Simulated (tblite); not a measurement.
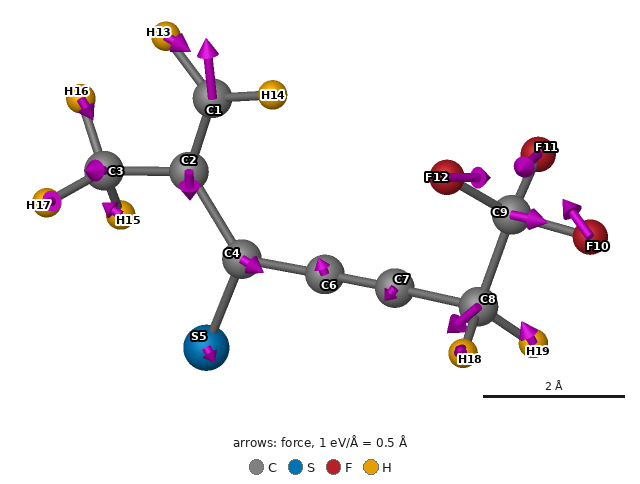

Starting geometry of C8H7F3S with the computed forces as purple arrows. A ball-and-stick model, seen at a tilt.

Theory: tblite 0.8.0, GFN2-xTB geometry optimisation, gas phase. 

### Is this structure relaxed? If not, where do the atoms go?

It isn't relaxed: the largest force vector, on F11, is 1.93 eV/Å. The final displacements have little in common with the starting forces (cosine between the two patterns 0.26). After 67 geometry steps the energy has fallen by 0.504 eV. The largest move after the best rigid fit is that of H15, 0.42 Å. By element the largest moves are H 0.42 Å, S 0.24 Å, F 0.19 Å, C 0.16 Å. Among the contacts that change: C9–F10 1.389 → 1.342 Å, C9–F11 1.379 → 1.339 Å, C1–H13 1.106 → 1.077 Å, C3–H17 1.117 → 1.089 Å. Bond angles that change, for instance: F11–C9–F12 114.0° → 106.7°, C8–C9–F10 105.1° → 111.5°, C4–C6–C7 179.4° → 173.1°. Groups turn about C2–C3 by about 25°. The run took 0.78 s on 2 threads of Intel(R) Xeon(R) Platinum 8375C CPU @ 2.90GHz (shared host).
